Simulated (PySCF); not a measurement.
# C5H6N, charge +1, SMILES `c1cc[nH+]cc1`: electronic structure

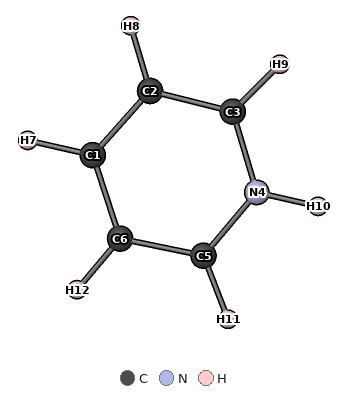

The molecule, with its atoms numbered as below. No frequency check shows the geometry to be a minimum.

Coordinates in Å:

```
C1       1.4154   -0.0065    0.0000
C2       0.7079   -1.2046    0.0000
C3      -0.6722   -1.1690    0.0000
N4      -1.3093    0.0060    0.0000
C5      -0.6610    1.1754    0.0000
C6       0.7194    1.1978    0.0000
H7       2.4949   -0.0115    0.0000
H8       1.2212   -2.1531    0.0000
H9      -1.2710   -2.0681    0.0000
H10     -2.3281    0.0106    0.0000
H11     -1.2511    2.0802    0.0000
H12      1.2418    2.1413    0.0000
```

## 1. Bonding charge

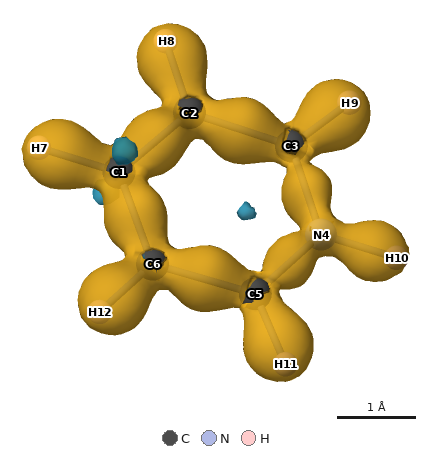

Deformation density (molecule less spherical, spin-averaged free atoms at the same positions), surfaces at ±0.19 e/Å³; yellow: gain, teal: loss.

Computed with PySCF, B3LYP/def2-SVPD, geometry: GFN2-xTB.

**How much density has each bond gained at its critical point, relative to the free atoms?**

N4–H10: +0.83 e/Å³ at the bond critical point (bond length 1.02 Å). C3–H9 and C5–H11: +0.80 e/Å³ at the bond critical point (bond length 1.08 Å). C1–H7: +0.79 e/Å³ at the bond critical point (bond length 1.08 Å). C2–H8 and C6–H12: +0.77 e/Å³ at the bond critical point (bond length 1.08 Å). C2–C3 and C5–C6: +0.66 e/Å³ at the bond critical point (bond length 1.38 Å). C1–C6 and C1–C2: +0.64 e/Å³ at the bond critical point (bond length 1.39 Å). C3–N4 and N4–C5: +0.39 e/Å³ at the bond critical point (bond length 1.34 Å). In all, 2.5 electrons gather in the regions of gain relative to the promolecule of neutral atoms (the regions of loss give up this much and the cation's charge besides).

## 2. Bond critical points

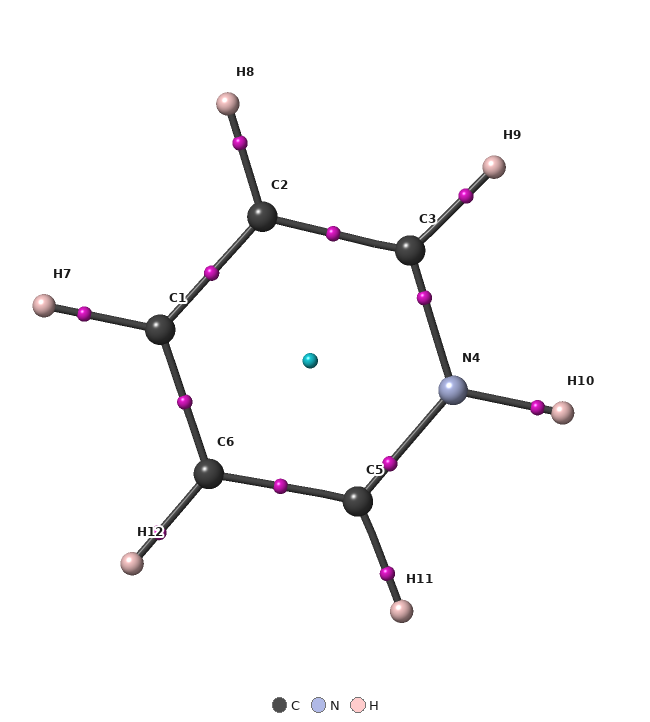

Molecular graph of the electron density (QTAIM): bond paths, bond critical points (magenta), ring points (cyan, if any); weak paths are dashed.

**How many critical points of each kind are there, and does the count close?**

12 nuclei, 12 bond, 1 ring and 0 cage critical points: 12 − 12 + 1 − 0 = 1, as the Poincaré–Hopf relation requires.

**Give the properties at the bond critical points.**

```
           bond  length (Å)  ρ (a.u.)  ∇²ρ (a.u.)     ε  H (a.u.)
         N4–H10       1.019     0.336       −1.65  0.02    −0.451
C3–N4 (2 alike)       1.337     0.329       −0.65  0.07    −0.556
C2–C3 (2 alike)       1.381     0.319       −0.85  0.22    −0.316
C1–C6 (2 alike)       1.391     0.313       −0.82  0.16    −0.301
C3–H9 (2 alike)       1.080     0.293       −1.21  0.02    −0.332
          C1–H7       1.080     0.292       −1.19  0.01    −0.329
C2–H8 (2 alike)       1.079     0.290       −1.17  0.01    −0.325
```

**What kind of interaction is C1–H7?**

Shared-shell (covalent): ρ = 0.292, ∇²ρ = −1.19, H = −0.329 a.u.

## 3. Electrostatic potential

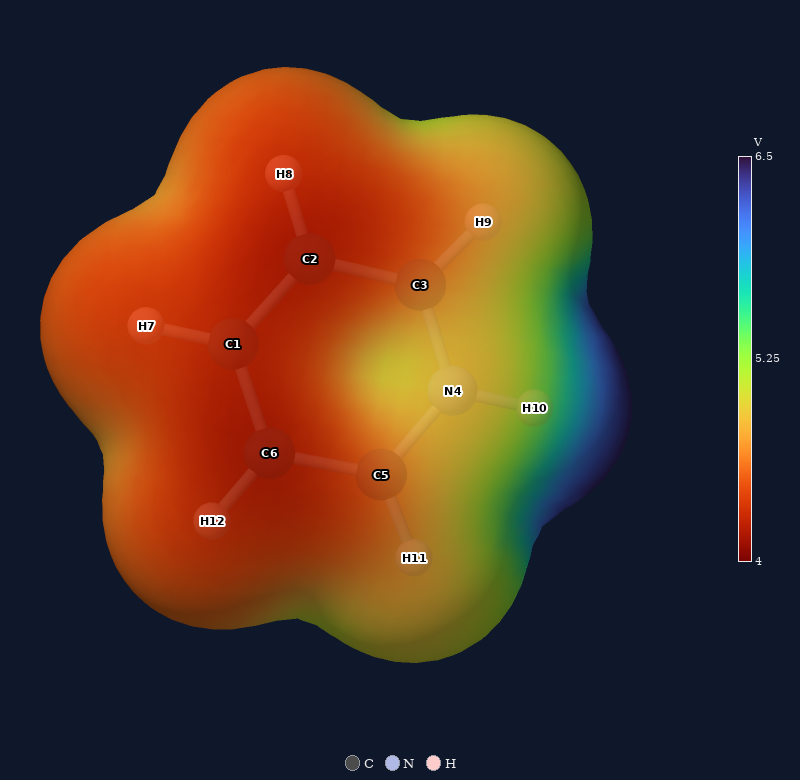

Electrostatic potential on the surface of electron density 0.001 a.u.

**Where are the extremes of the potential on the surface?**

Highest: 6.44 V, 1.2 Å from H10. Further maxima include 5.12 V, 1.4 Å from H9, and at like points elsewhere; 4.98 V, off the C3–N4 bond (2.0 to 2.1 Å from its atoms), and at like points elsewhere. Lowest: 4.19 V, off the molecular plane, over C6 (2.0 Å), and at like points elsewhere. The surface is sampled at points, so like sites can differ by a few per cent and only the strongest of them is named.

## 4. Magnetic shielding

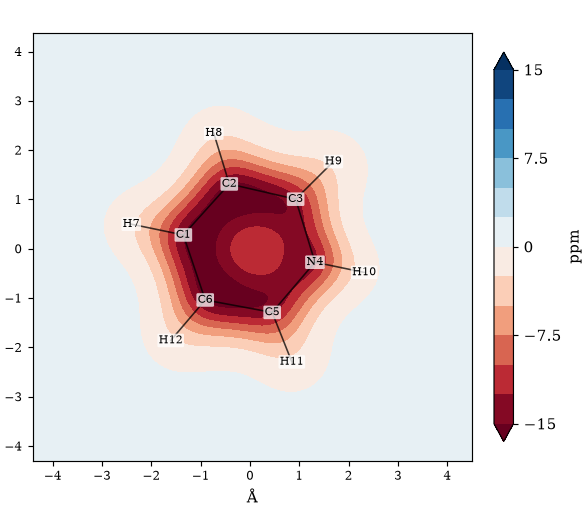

Isotropic NICS 1.0 Å above the plane of the 6-membered ring C1/C2/C3/N4/C5/C6; GIAO shieldings; atoms are projected onto the map; negative values mean shielding.

Computed with PySCF, PBE0/def2-SVP, geometry: GFN2-xTB.

**Classify the ring and give its NICS values.**

It is strongly diatropic (aromatic): NICS(0) = −8.0, NICS(1) = −10.6, NICS(1)zz = −27.6 ppm.

Time and hardware: of two timed runs behind this (inputs of 12 atoms), the shorter needed 34 s of wall time and the longer 40 s, on one thread of Arm Neoverse N1. The hosts were shared with other jobs.
